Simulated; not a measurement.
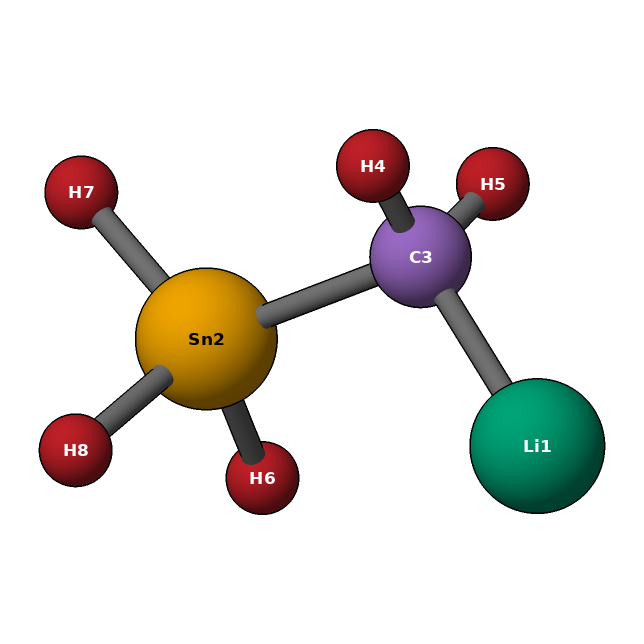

The questions are on Mulliken charges. Computed geometry: PBE-D4/def2-SVP optimisation. No frequency run is at hand to confirm it as a minimum. Level of theory: RKS PBE-D4/def2-SVP, core potentials on Sn.

Question: Which atom carries the highest charge (most positive or least negative)?

Answer: Li1 (0.59 e).

Question: And the lowest?

Answer: C3 (−0.61 e).

List the Mulliken charges.

```json
{"atom": "Li1", "value (e)": "0.59"}
{"atom": "Sn2", "value (e)": "0.24"}
{"atom": "C3", "value (e)": "−0.61"}
{"atom": "H4", "value (e)": "0.05"}
{"atom": "H5", "value (e)": "0.05"}
{"atom": "H6", "value (e)": "−0.11"}
{"atom": "H7", "value (e)": "−0.09"}
{"atom": "H8", "value (e)": "−0.11"}
```

Mulliken values depend strongly on the basis set and can even reverse the polarity of a bond.

The run behind this (8 atoms in its input) took 10 s of wall time on 2 threads of Arm Neoverse V1. The command was `dft run in.yaml --threads 2 --pin off --events-out ev --progress --plain --max-ram 4352MiB`. The host was shared with other jobs. The program was a development build.
